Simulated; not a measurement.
**Cl3H3Si2: levels of theory**

Aim: for Cl3H3Si2, compare levels of theory; the runs are relaxing the atoms and phonons.

Program: an electronic-structure code. Level of theory: DFT PBE, Gaussian basis def2-SVP, and further levels as typed in the inputs. These are calculated values, not measurements.

### 1 The starting structure

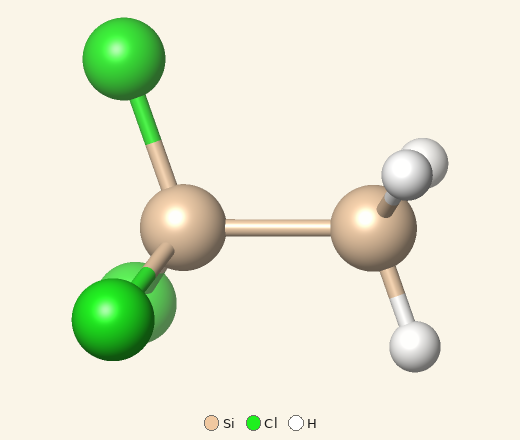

Start, viewed face on; silicon light orange, chlorine green, hydrogen white.

As a file:

```xyz
8

Si    1.0375    0.0032    0.0299
Cl    1.7729   -1.5420   -1.1761
Cl    1.7480    1.8413   -0.6768
Cl    1.6775   -0.2832    2.0025
Si   -1.1941   -0.0037   -0.0344
H    -1.7087    1.0820    0.8130
H    -1.6913   -1.2952    0.4622
H    -1.6417    0.1976   -1.4203
```

### 2 Relaxing the atoms: Cl3H3Si2

input.yaml reads:

```yaml
crystal:
  periodic: [false, false, false]
  atoms:
    - { symbol: Si, position_ang: [1.037469, 0.003212, 0.029856] }
    - { symbol: Cl, position_ang: [1.772868, -1.542019, -1.176119] }
    - { symbol: Cl, position_ang: [1.748023, 1.841344, -0.67676] }
    - { symbol: Cl, position_ang: [1.677495, -0.283232, 2.00248] }
    - { symbol: Si, position_ang: [-1.194129, -0.003696, -0.034364] }
    - { symbol: H, position_ang: [-1.708729, 1.08204, 0.81304] }
    - { symbol: H, position_ang: [-1.691275, -1.295211, 0.462193] }
    - { symbol: H, position_ang: [-1.641722, 0.197562, -1.420325] }
basis:
  gaussian: { orbitals: def2-SVP }
hamiltonian:
  xc: pbe
relax:
  f_tol: 0.003
  max_steps: 150
output:
  orbitals: {}
```

Started as:

```bash
> dft run input.yaml --threads 4 --pin off --max-ram 10240MiB --backend cpu --events-out ev --progress --plain --runs-dir out
```

Output, shortened:

```text
Warning: RAYON_NUM_THREADS=4 ignored (pool sized by the plan → 4); use --threads N
[...]
Functional definition: PBE
[...]
1151 factors; their error is unknown
[...]
mean field -53335.51165935 eV, -1960.0439013730 hartree, gradient 1.5e-5 eV, S^2 0.000000; 0 other end points of the search recorded, 0 dependent functions left out
[...]
reference -53335.51169199 eV, -1960.0439025722 hartree; 41, 41 occupied and 64, 64 virtual orbitals, 1151 factors
relax step   1: F+E_penalty+E_count = -53335.51165935 eV  Δ(F+E_penalty+E_count) = +0.000e0 eV  max|allowed force component| = 1.422e0 eV/Å  Δτ_max = 0.0000 Å  (24 SCF iters, accepted)
[...]
relax step   5: F+E_penalty+E_count = -53335.62560217 eV  Δ(F+E_penalty+E_count) = +4.027e-4 eV  max|allowed force component| = 1.935e-2 eV/Å  Δτ_max = 0.0257 Å  (26 SCF iters, rejected (line search))
relax step   6: F+E_penalty+E_count = -53335.62600491 eV  Δ(F+E_penalty+E_count) = +0.000e0 eV  max|allowed force component| = 2.179e-3 eV/Å  Δτ_max = 0.0000 Å  (20 SCF iters, accepted)
1151 factors; their error is unknown
mean field -53335.62600491 eV, -1960.0481034948 hartree, gradient 9.6e-6 eV, S^2 0.000000; 1 other end points of the search recorded, 0 dependent functions left out
[...]
reference -53335.62603786 eV, -1960.0481047056 hartree; 41, 41 occupied and 64, 64 virtual orbitals, 1151 factors
Total energy: -53335.62603786 eV, -1960.0481047056 hartree
Atom 0 at     1.081282     0.003380     0.031143 Å, force    -0.001140     0.000036    -0.000001 eV/Å
Atom 1 at     1.844010    -1.519084    -1.156058 Å, force    -0.000589     0.000387     0.000292 eV/Å
Atom 2 at     1.819730     1.814609    -0.663994 Å, force    -0.000544    -0.000495     0.000174 eV/Å
Atom 3 at     1.750239    -0.278744     1.975873 Å, force    -0.000525     0.000071    -0.000539 eV/Å
Atom 4 at    -1.260421    -0.003901    -0.036272 Å, force    -0.002179     0.000013    -0.000047 eV/Å
Atom 5 at    -1.773899     1.109024     0.832725 Å, force     0.001604     0.000969     0.000811 eV/Å
Atom 6 at    -1.755867    -1.327712     0.473111 Å, force     0.001665    -0.001158     0.000496 eV/Å
Atom 7 at    -1.705073     0.202427    -1.456527 Å, force     0.001709     0.000177    -0.001186 eV/Å
Dipole moment:    -0.306016    -0.000937    -0.008799 e Å
```

Wall time 6 s (4 threads of Intel Xeon Platinum 8375C at 2.90GHz (Ice Lake), shared host); peak memory 0.18 GiB.

Step by step:

| step | E - E(step 1) (eV) | largest force component (eV/Å) |
| --- | --- | --- |
| 1 | 0.0000 | 1.4220 |
| 2 | -0.1069 | 0.4649 |
| 3 | -0.1143 | 0.0209 |
| 4 | -0.1143 | 0.0022 |
| 5 | -0.1139 | 0.0193 |
| 6 | -0.1143 | 0.0022 |

Step 1 is the start. Step 5 was tried and not accepted.

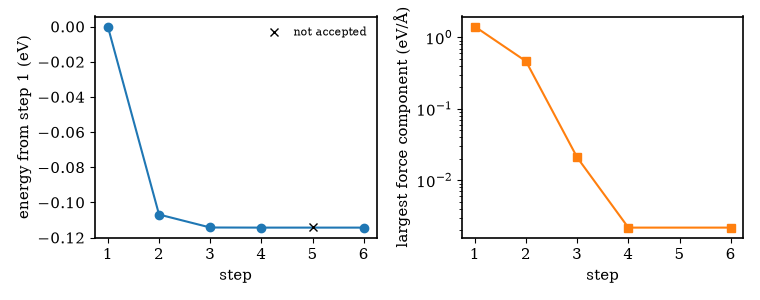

Energy and largest force along the relaxation.

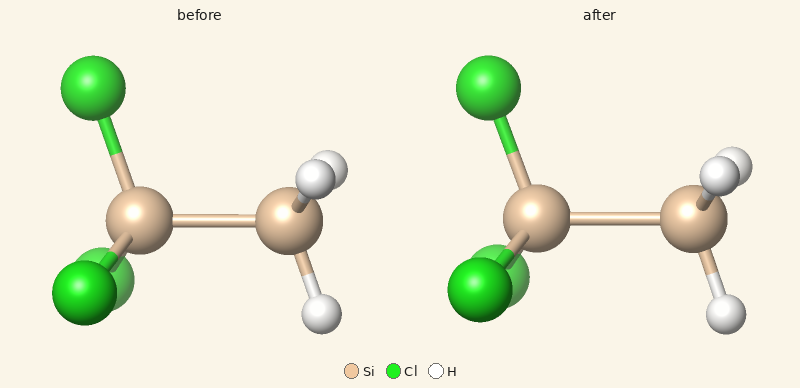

Before and after, at one scale.

Before: Bond lengths: Si1–Cl2 2.094 Å, Si1–Cl3 2.094 Å, Si1–Cl4 2.094 Å, Si1–Si5 2.233 Å, Si5–H6 1.470 Å, Si5–H7 1.470 Å, Si5–H8 1.470 Å. Angles: Cl2–Si1–Cl3 109.5°, Cl2–Si1–Cl4 109.5°, Cl2–Si1–Si5 109.4°, Cl3–Si1–Cl4 109.5°, Cl3–Si1–Si5 109.4°, Cl4–Si1–Si5 109.4°, Si1–Si5–H6 109.3°, Si1–Si5–H7 109.3°, Si1–Si5–H8 109.3°, H6–Si5–H7 109.6°, H6–Si5–H8 109.6°, H7–Si5–H8 109.6°.

After: Bond lengths: Si1–Cl2 2.076 Å, Si1–Cl3 2.076 Å, Si1–Cl4 2.076 Å, Si1–Si5 2.343 Å, Si5–H6 1.502 Å, Si5–H7 1.502 Å, Si5–H8 1.502 Å. Angles: Cl2–Si1–Cl3 108.5°, Cl2–Si1–Cl4 108.5°, Cl2–Si1–Si5 110.4°, Cl3–Si1–Cl4 108.5°, Cl3–Si1–Si5 110.4°, Cl4–Si1–Si5 110.4°, Si1–Si5–H6 108.8°, Si1–Si5–H7 108.8°, Si1–Si5–H8 108.8°, H6–Si5–H7 110.1°, H6–Si5–H8 110.1°, H7–Si5–H8 110.1°.

### 3 Phonons

It takes the final geometry of step 2.

input.yaml reads:

```yaml
crystal:
  periodic: [false, false, false]
  atoms:
    - { symbol: Si, position_ang: [1.08128202, 0.00338024, 0.03114325] }
    - { symbol: Cl, position_ang: [1.84400997, -1.519084, -1.15605752] }
    - { symbol: Cl, position_ang: [1.81972984, 1.81460927, -0.66399445] }
    - { symbol: Cl, position_ang: [1.75023867, -0.27874423, 1.97587332] }
    - { symbol: Si, position_ang: [-1.26042132, -0.00390093, -0.03627182] }
    - { symbol: H, position_ang: [-1.77389854, 1.10902412, 0.8327248] }
    - { symbol: H, position_ang: [-1.75586723, -1.32771189, 0.47311078] }
    - { symbol: H, position_ang: [-1.70507341, 0.20242742, -1.45652737] }
basis:
  gaussian: { orbitals: def2-SVP }
hamiltonian:
  xc: pbe
phonons: {}
```

Started as:

```bash
> dft run input.yaml --threads 4 --pin off --max-ram 10240MiB --backend cpu --events-out ev --progress --plain --runs-dir out
```

Output, shortened:

```text
Warning: RAYON_NUM_THREADS=4 ignored (pool sized by the plan → 4); use --threads N
[...]
Functional definition: PBE
[...]
1151 factors; their error is unknown
[...]
mean field -53335.62600502 eV, -1960.0481034986 hartree, gradient 3.4e-5 eV, S^2 0.000000; 0 other end points of the search recorded, 0 dependent functions left out
[...]
reference -53335.62603796 eV, -1960.0481047093 hartree; 41, 41 occupied and 64, 64 virtual orbitals, 1151 factors
[...]
1151 factors; their error is unknown
[...]
mean field -53335.62593384 eV, -1960.0481008828 hartree, gradient 1.3e-6 eV, S^2 0.000000; 0 other end points of the search recorded, 0 dependent functions left out
[...]
reference -53335.62596678 eV, -1960.0481020936 hartree; 41, 41 occupied and 64, 64 virtual orbitals, 1151 factors
[...]
1151 factors; their error is unknown
[...]
reference -53335.62603272 eV, -1960.0481045168 hartree; 41, 41 occupied and 64, 64 virtual orbitals, 1151 factors
[...]
1151 factors; their error is unknown
mean field -53335.62599941 eV, -1960.0481032926 hartree, gradient 2.3e-6 eV, S^2 0.000000; 0 other end points of the search recorded, 0 dependent functions left out
[...]
reference -53335.62603236 eV, -1960.0481045034 hartree; 41, 41 occupied and 64, 64 virtual orbitals, 1151 factors
[...]
1151 factors; their error is unknown
mean field -53335.62595625 eV, -1960.0481017064 hartree, gradient 1.2e-6 eV, S^2 0.000000; 0 other end points of the search recorded, 0 dependent functions left out
[...]
reference -53335.62598920 eV, -1960.0481029173 hartree; 41, 41 occupied and 64, 64 virtual orbitals, 1151 factors
[...]
1151 factors; their error is unknown
mean field -53335.62595858 eV, -1960.0481017920 hartree, gradient 3.0e-6 eV, S^2 0.000000; 0 other end points of the search recorded, 0 dependent functions left out
[...]
```

### 4 More of the same log: pbeSVP-v

The log, continued, shortened:

```text
reference -53335.62599152 eV, -1960.0481030025 hartree; 41, 41 occupied and 64, 64 virtual orbitals, 1151 factors
[...]
1151 factors; their error is unknown
[...]
mean field -53335.62593729 eV, -1960.0481010098 hartree, gradient 7.0e-7 eV, S^2 0.000000; 0 other end points of the search recorded, 0 dependent functions left out
[...]
reference -53335.62597024 eV, -1960.0481022206 hartree; 41, 41 occupied and 64, 64 virtual orbitals, 1151 factors
[...]
1151 factors; their error is unknown
mean field -53335.62594849 eV, -1960.0481014214 hartree, gradient 6.7e-7 eV, S^2 0.000000; 0 other end points of the search recorded, 0 dependent functions left out
[...]
reference -53335.62598143 eV, -1960.0481026319 hartree; 41, 41 occupied and 64, 64 virtual orbitals, 1151 factors
[...]
1151 factors; their error is unknown
[...]
Atom 0 at     1.081282     0.003380     0.031143 Å, force    -0.001137     0.000035    -0.000002 eV/Å
Atom 1 at     1.844010    -1.519084    -1.156058 Å, force    -0.000592     0.000389     0.000293 eV/Å
Atom 2 at     1.819730     1.814609    -0.663994 Å, force    -0.000543    -0.000495     0.000175 eV/Å
Atom 3 at     1.750239    -0.278744     1.975873 Å, force    -0.000524     0.000072    -0.000539 eV/Å
Atom 4 at    -1.260421    -0.003901    -0.036272 Å, force    -0.002180     0.000011    -0.000048 eV/Å
Atom 5 at    -1.773899     1.109024     0.832725 Å, force     0.001605     0.000969     0.000811 eV/Å
Atom 6 at    -1.755867    -1.327712     0.473111 Å, force     0.001664    -0.001158     0.000496 eV/Å
Atom 7 at    -1.705073     0.202427    -1.456527 Å, force     0.001709     0.000177    -0.001186 eV/Å
Dipole moment:    -0.306017    -0.000937    -0.008799 e Å
Vibrations: 92.58 92.66 121.15 168.70 168.73 190.77 351.72 492.07 492.22 545.53 589.04 589.10 826.46 895.00 895.01 2168.23 2188.79 2188.80 cm⁻¹, zero-point energy 0.809405 eV
```

Run time: 31 s. Hardware: 4 threads of Intel Xeon Platinum 8375C at 2.90GHz (Ice Lake), shared host; peak memory 0.17 GiB.

### 5 Relaxing the atoms: PBE, Gaussian basis def2-TZVP

It takes the final geometry of step 2.

input.yaml, as its differences from that of step 3:

```diff
@@ -12,5 +12,7 @@
 basis:
-  gaussian: { orbitals: def2-SVP }
+  gaussian: { orbitals: def2-TZVP }
 hamiltonian:
   xc: pbe
-phonons: {}
+relax:
+  f_tol: 0.003
+  max_steps: 100
```

Started as:

```bash
> dft run input.yaml --threads 4 --pin off --max-ram 10240MiB --backend cpu --events-out ev --progress --plain --runs-dir out
```

Output, shortened:

```text
Warning: RAYON_NUM_THREADS=4 ignored (pool sized by the plan → 4); use --threads N
[...]
Functional definition: PBE
[...]
1404 factors; their error is unknown
[...]
mean field -53354.43110374 eV, -1960.7391781300 hartree, gradient 4.3e-5 eV, S^2 0.000000; 0 other end points of the search recorded, 0 dependent functions left out
[...]
reference -53354.43115064 eV, -1960.7391798538 hartree; 41, 41 occupied and 162, 162 virtual orbitals, 1404 factors
relax step   1: F+E_penalty+E_count = -53354.43110374 eV  Δ(F+E_penalty+E_count) = +0.000e0 eV  max|allowed force component| = 2.404e-1 eV/Å  Δτ_max = 0.0000 Å  (27 SCF iters, accepted)
[...]
relax step   3: F+E_penalty+E_count = -53354.43866966 eV  Δ(F+E_penalty+E_count) = -4.687e-4 eV  max|allowed force component| = 4.195e-3 eV/Å  Δτ_max = 0.0051 Å  (29 SCF iters, accepted)
[...]
reference -53354.43871695 eV, -1960.7394579105 hartree; 41, 41 occupied and 162, 162 virtual orbitals, 1404 factors
Total energy: -53354.43871695 eV, -1960.7394579105 hartree
Atom 0 at     1.076831     0.003353     0.031004 Å, force     0.000430    -0.000019    -0.000003 eV/Å
Atom 1 at     1.843665    -1.506545    -1.146123 Å, force    -0.000062     0.000064     0.000049 eV/Å
Atom 2 at     1.819499     1.799728    -0.658127 Å, force    -0.000072    -0.000059     0.000023 eV/Å
Atom 3 at     1.750579    -0.276423     1.960049 Å, force    -0.000069     0.000012    -0.000065 eV/Å
Atom 4 at    -1.264843    -0.003907    -0.036393 Å, force    -0.000126    -0.000009    -0.000010 eV/Å
Atom 5 at    -1.770708     1.103651     0.828549 Å, force    -0.000027     0.000142     0.000112 eV/Å
Atom 6 at    -1.752786    -1.321294     0.470668 Å, force    -0.000040    -0.000160     0.000066 eV/Å
Atom 7 at    -1.702238     0.201437    -1.449626 Å, force    -0.000034     0.000029    -0.000172 eV/Å
Dipole moment:    -0.314852    -0.000965    -0.009053 e Å
```

It took 10 s on 4 threads of Intel Xeon Platinum 8375C at 2.90GHz (Ice Lake), shared host; peak memory 0.31 GiB.

The steps of the relaxation:

```csv
step,E - E(step 1) (eV),largest force component (eV/Å)
1,0.0000,0.2404
2,-0.0071,0.0772
3,-0.0076,0.0042
4,-0.0076,0.0004
```

Step 1 is the start.

Before: Bond lengths: Si1–Cl2 2.076 Å, Si1–Cl3 2.076 Å, Si1–Cl4 2.076 Å, Si1–Si5 2.343 Å, Si5–H6 1.502 Å, Si5–H7 1.502 Å, Si5–H8 1.502 Å. Angles: Cl2–Si1–Cl3 108.5°, Cl2–Si1–Cl4 108.5°, Cl2–Si1–Si5 110.4°, Cl3–Si1–Cl4 108.5°, Cl3–Si1–Si5 110.4°, Cl4–Si1–Si5 110.4°, Si1–Si5–H6 108.8°, Si1–Si5–H7 108.8°, Si1–Si5–H8 108.8°, H6–Si5–H7 110.1°, H6–Si5–H8 110.1°, H7–Si5–H8 110.1°.

After: Bond lengths: Si1–Cl2 2.062 Å, Si1–Cl3 2.062 Å, Si1–Cl4 2.062 Å, Si1–Si5 2.343 Å, Si5–H6 1.494 Å, Si5–H7 1.494 Å, Si5–H8 1.494 Å. Angles: Cl2–Si1–Cl3 108.2°, Cl2–Si1–Cl4 108.2°, Cl2–Si1–Si5 110.7°, Cl3–Si1–Cl4 108.2°, Cl3–Si1–Si5 110.7°, Cl4–Si1–Si5 110.7°, Si1–Si5–H6 108.6°, Si1–Si5–H7 108.6°, Si1–Si5–H8 108.6°, H6–Si5–H7 110.3°, H6–Si5–H8 110.3°, H7–Si5–H8 110.3°.

### 6 Phonons

It takes the final geometry of step 5.

input.yaml reads:

```yaml
crystal:
  periodic: [false, false, false]
  atoms:
    - { symbol: Si, position_ang: [1.07683121, 0.00335266, 0.03100438] }
    - { symbol: Cl, position_ang: [1.84366539, -1.50654539, -1.14612316] }
    - { symbol: Cl, position_ang: [1.81949905, 1.7997281, -0.65812703] }
    - { symbol: Cl, position_ang: [1.75057945, -0.27642295, 1.96004854] }
    - { symbol: Si, position_ang: [-1.26484316, -0.0039068, -0.03639285] }
    - { symbol: H, position_ang: [-1.77070754, 1.10365129, 0.82854904] }
    - { symbol: H, position_ang: [-1.75278631, -1.3212942, 0.47066826] }
    - { symbol: H, position_ang: [-1.7022381, 0.2014373, -1.44962619] }
basis:
  gaussian: { orbitals: def2-TZVP }
hamiltonian:
  xc: pbe
phonons: {}
```

Started as:

```bash
> dft run input.yaml --threads 4 --pin off --max-ram 10240MiB --backend cpu --events-out ev --progress --plain --runs-dir out
```

Output, shortened:

```text
Warning: RAYON_NUM_THREADS=4 ignored (pool sized by the plan → 4); use --threads N
[...]
Functional definition: PBE
[...]
1404 factors; their error is unknown
[...]
mean field -53354.43867017 eV, -1960.7394561914 hartree, gradient 4.3e-5 eV, S^2 0.000000; 0 other end points of the search recorded, 0 dependent functions left out
[...]
reference -53354.43871696 eV, -1960.7394579107 hartree; 41, 41 occupied and 162, 162 virtual orbitals, 1404 factors
[...]
1404 factors; their error is unknown
mean field -53354.43860440 eV, -1960.7394537742 hartree, gradient 2.0e-6 eV, S^2 0.000000; 0 other end points of the search recorded, 0 dependent functions left out
[...]
reference -53354.43865118 eV, -1960.7394554933 hartree; 41, 41 occupied and 162, 162 virtual orbitals, 1404 factors
[...]
1404 factors; their error is unknown
[...]
reference -53354.43871161 eV, -1960.7394577143 hartree; 41, 41 occupied and 162, 162 virtual orbitals, 1404 factors
[...]
1404 factors; their error is unknown
mean field -53354.43866477 eV, -1960.7394559928 hartree, gradient 2.5e-6 eV, S^2 0.000000; 0 other end points of the search recorded, 0 dependent functions left out
[...]
reference -53354.43871156 eV, -1960.7394577123 hartree; 41, 41 occupied and 162, 162 virtual orbitals, 1404 factors
[...]
1404 factors; their error is unknown
mean field -53354.43862421 eV, -1960.7394545022 hartree, gradient 1.3e-6 eV, S^2 0.000000; 0 other end points of the search recorded, 0 dependent functions left out
[...]
reference -53354.43867100 eV, -1960.7394562218 hartree; 41, 41 occupied and 162, 162 virtual orbitals, 1404 factors
[...]
1404 factors; their error is unknown
[...]
mean field -53354.43862421 eV, -1960.7394545023 hartree, gradient 2.8e-6 eV, S^2 0.000000; 0 other end points of the search recorded, 0 dependent functions left out
[...]
```

### 7 The output, continued: pbeTZVP-v

Output, continued, shortened:

```text
reference -53354.43867098 eV, -1960.7394562212 hartree; 41, 41 occupied and 162, 162 virtual orbitals, 1404 factors
[...]
1404 factors; their error is unknown
mean field -53354.43860816 eV, -1960.7394539123 hartree, gradient 1.9e-6 eV, S^2 0.000000; 0 other end points of the search recorded, 0 dependent functions left out
[...]
reference -53354.43865493 eV, -1960.7394556313 hartree; 41, 41 occupied and 162, 162 virtual orbitals, 1404 factors
[...]
1404 factors; their error is unknown
mean field -53354.43860903 eV, -1960.7394539445 hartree, gradient 1.7e-6 eV, S^2 0.000000; 0 other end points of the search recorded, 0 dependent functions left out
[...]
reference -53354.43865582 eV, -1960.7394556641 hartree; 41, 41 occupied and 162, 162 virtual orbitals, 1404 factors
[...]
1404 factors; their error is unknown
[...]
Atom 0 at     1.076831     0.003353     0.031004 Å, force     0.000429    -0.000017    -0.000002 eV/Å
Atom 1 at     1.843665    -1.506545    -1.146123 Å, force    -0.000061     0.000063     0.000049 eV/Å
Atom 2 at     1.819499     1.799728    -0.658127 Å, force    -0.000072    -0.000059     0.000023 eV/Å
Atom 3 at     1.750579    -0.276423     1.960049 Å, force    -0.000069     0.000011    -0.000065 eV/Å
Atom 4 at    -1.264843    -0.003907    -0.036393 Å, force    -0.000126    -0.000008    -0.000010 eV/Å
Atom 5 at    -1.770708     1.103651     0.828549 Å, force    -0.000027     0.000141     0.000112 eV/Å
Atom 6 at    -1.752786    -1.321294     0.470668 Å, force    -0.000040    -0.000160     0.000066 eV/Å
Atom 7 at    -1.702238     0.201437    -1.449626 Å, force    -0.000034     0.000029    -0.000172 eV/Å
Dipole moment:    -0.314852    -0.000966    -0.009054 e Å
Vibrations: 95.92 95.93 102.66 169.68 169.69 192.28 348.63 485.41 485.46 537.67 571.80 571.84 827.05 898.83 898.84 2166.62 2188.34 2188.35 cm⁻¹, zero-point energy 0.805589 eV
```

It took 65 s on 4 threads of Intel Xeon Platinum 8375C at 2.90GHz (Ice Lake), shared host; peak memory 0.32 GiB.

### 8 Relaxing the atoms: B3LYP, Gaussian basis def2-TZVP

It takes the final geometry of step 2.

input.yaml reads:

```yaml
crystal:
  periodic: [false, false, false]
  atoms:
    - { symbol: Si, position_ang: [1.08128202, 0.00338024, 0.03114325] }
    - { symbol: Cl, position_ang: [1.84400997, -1.519084, -1.15605752] }
    - { symbol: Cl, position_ang: [1.81972984, 1.81460927, -0.66399445] }
    - { symbol: Cl, position_ang: [1.75023867, -0.27874423, 1.97587332] }
    - { symbol: Si, position_ang: [-1.26042132, -0.00390093, -0.03627182] }
    - { symbol: H, position_ang: [-1.77389854, 1.10902412, 0.8327248] }
    - { symbol: H, position_ang: [-1.75586723, -1.32771189, 0.47311078] }
    - { symbol: H, position_ang: [-1.70507341, 0.20242742, -1.45652737] }
basis:
  gaussian: { orbitals: def2-TZVP }
hamiltonian:
  xc: b3lyp
relax:
  f_tol: 0.003
  max_steps: 100
```

Started as:

```bash
> dft run input.yaml --threads 4 --pin off --max-ram 10240MiB --backend cpu --events-out ev --progress --plain --runs-dir out
```

Output, shortened:

```text
Warning: RAYON_NUM_THREADS=4 ignored (pool sized by the plan → 4); use --threads N
[...]
Functional definition: B3LYP
[...]
1443 factors; their error is unknown
[...]
mean field -53380.25114214 eV, -1961.6880470398 hartree, gradient 3.8e-5 eV, S^2 0.000000; 0 other end points of the search recorded, 0 dependent functions left out
[...]
reference -53380.25146205 eV, -1961.6880587965 hartree; 41, 41 occupied and 162, 162 virtual orbitals, 1443 factors
relax step   1: F+E_penalty+E_count = -53380.25114214 eV  Δ(F+E_penalty+E_count) = +0.000e0 eV  max|allowed force component| = 4.031e-1 eV/Å  Δτ_max = 0.0000 Å  (26 SCF iters, accepted)
[...]
relax step   3: F+E_penalty+E_count = -53380.27316165 eV  Δ(F+E_penalty+E_count) = -1.451e-3 eV  max|allowed force component| = 9.239e-3 eV/Å  Δτ_max = 0.0097 Å  (28 SCF iters, accepted)
[...]
reference -53380.27349815 eV, -1961.6888686081 hartree; 41, 41 occupied and 162, 162 virtual orbitals, 1443 factors
Total energy: -53380.27349815 eV, -1961.6888686081 hartree
Atom 0 at     1.074482     0.003345     0.030937 Å, force     0.000189    -0.000015    -0.000007 eV/Å
Atom 1 at     1.843635    -1.503544    -1.143744 Å, force     0.000082    -0.000117    -0.000090 eV/Å
Atom 2 at     1.819518     1.796169    -0.656719 Å, force     0.000071     0.000157    -0.000059 eV/Å
Atom 3 at     1.750735    -0.275865     1.956265 Å, force     0.000066    -0.000023     0.000168 eV/Å
Atom 4 at    -1.267875    -0.003915    -0.036479 Å, force    -0.000916    -0.000014    -0.000035 eV/Å
Atom 5 at    -1.768702     1.093584     0.820619 Å, force     0.000182    -0.000001     0.000004 eV/Å
Atom 6 at    -1.750941    -1.309336     0.465987 Å, force     0.000163     0.000011     0.000004 eV/Å
Atom 7 at    -1.700852     0.199563    -1.436864 Å, force     0.000163     0.000003     0.000015 eV/Å
Dipole moment:    -0.342285    -0.001049    -0.009842 e Å
```

Wall time 18 s (4 threads of Intel Xeon Platinum 8375C at 2.90GHz (Ice Lake), shared host); peak memory 0.7 GiB.

The steps of the relaxation:

```csv
step,E - E(step 1) (eV),largest force component (eV/Å)
1,0.0000,0.4031
2,-0.0206,0.1077
3,-0.0220,0.0092
4,-0.0220,0.0009
```

Step 1 is the start.

Before: Bond lengths: Si1–Cl2 2.076 Å, Si1–Cl3 2.076 Å, Si1–Cl4 2.076 Å, Si1–Si5 2.343 Å, Si5–H6 1.502 Å, Si5–H7 1.502 Å, Si5–H8 1.502 Å. Angles: Cl2–Si1–Cl3 108.5°, Cl2–Si1–Cl4 108.5°, Cl2–Si1–Si5 110.4°, Cl3–Si1–Cl4 108.5°, Cl3–Si1–Si5 110.4°, Cl4–Si1–Si5 110.4°, Si1–Si5–H6 108.8°, Si1–Si5–H7 108.8°, Si1–Si5–H8 108.8°, H6–Si5–H7 110.1°, H6–Si5–H8 110.1°, H7–Si5–H8 110.1°.

After: Bond lengths: Si1–Cl2 2.060 Å, Si1–Cl3 2.060 Å, Si1–Cl4 2.060 Å, Si1–Si5 2.343 Å, Si5–H6 1.480 Å, Si5–H7 1.480 Å, Si5–H8 1.480 Å. Angles: Cl2–Si1–Cl3 108.1°, Cl2–Si1–Cl4 108.1°, Cl2–Si1–Si5 110.8°, Cl3–Si1–Cl4 108.1°, Cl3–Si1–Si5 110.8°, Cl4–Si1–Si5 110.8°, Si1–Si5–H6 108.6°, Si1–Si5–H7 108.6°, Si1–Si5–H8 108.6°, H6–Si5–H7 110.3°, H6–Si5–H8 110.3°, H7–Si5–H8 110.3°.

[end of part 1 of 2]
